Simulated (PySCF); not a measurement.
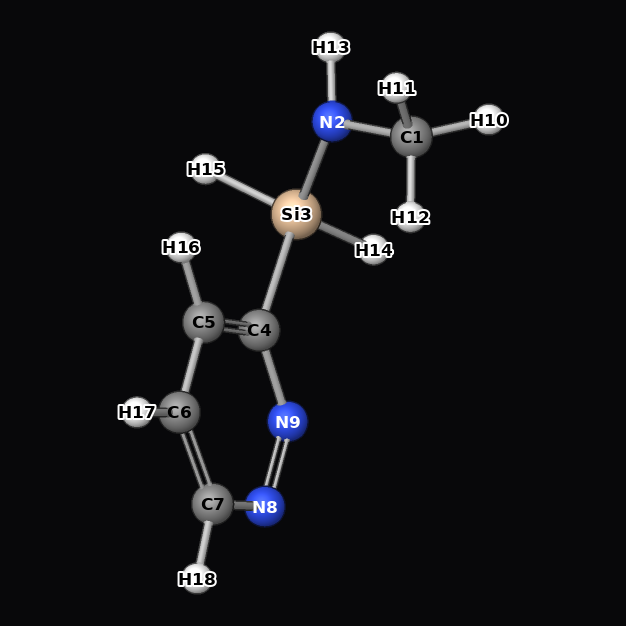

The questions are on isotropic NMR shieldings of the N atoms. Computed geometry: GFN2-xTB optimisation. No frequency run is at hand to confirm it as a minimum. Method: GIAO PBE0/pcSseg-1 NMR shielding, non-relativistic, gas phase (PySCF 2.14.0).

Give the isotropic NMR shieldings of the N atoms atom by atom.

```json
{"atom": "N2", "σ (ppm)": "251.7"}
{"atom": "N8", "σ (ppm)": "−202.5"}
{"atom": "N9", "σ (ppm)": "−228.6"}
```

The geometry is semi-empirical. Around Si such bond lengths and angles can be off by a tenth of an ångström or more and by several degrees, and values that hang on the shape move with them.

The PBE0/pcSseg-1 NMR shielding run behind this (18 atoms in its input) took 71 s of wall time on one thread of Arm Neoverse N1, with a peak memory of 0.92 GiB. The host was shared with other jobs.
